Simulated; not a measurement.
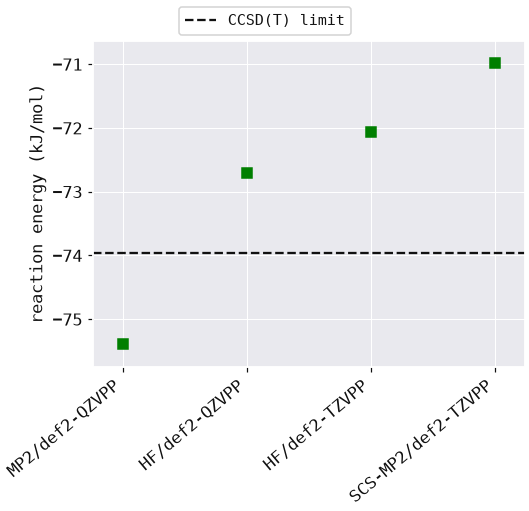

Electronic reaction energy of CHClF₂ (FC(F)Cl) + H₂ ([H][H]) → CH₂ClF (FCCl) + HF (F) (SMILES in brackets) at several levels (functionals in def2-TZVPP unless a basis is named), isolated molecules at PBE0-D4 triple-zeta geometries, minima by their frequencies, no zero-point or thermal terms. The line is frozen-core CCSD(T) at the basis limit (MP2 extrapolated from triple and quadruple zeta, plus CCSD(T) less MP2 in a smaller set). The distance of MP2/def2-QZVPP and SCS-MP2/def2-TZVPP to the limit includes basis error. The limit lies 5.4 kJ/mol from CCSD(T)/def2-TZVPP, so the line itself is uncertain by a part of that.

Question: What do zero-point energy and temperature add?

Answer: Zero-point change 18.4 kJ/mol; at 298.15 K and 1 bar the CCSD(T) limit plus thermal terms gives an enthalpy of reaction of −56.7 and a free energy of −64.6 kJ/mol (harmonic PBE0-D4 modes, ideal gas).

Question: Give the values.

Answer:
```tsv
level	kJ/mol	less CCSD(T) limit
MP2/def2-QZVPP	−75.4	−1.4
HF/def2-QZVPP	−72.7	1.2
HF/def2-TZVPP	−72.1	1.9
SCS-MP2/def2-TZVPP	−71.0	3.0
CCSD(T) limit	−74.0	0.0
```
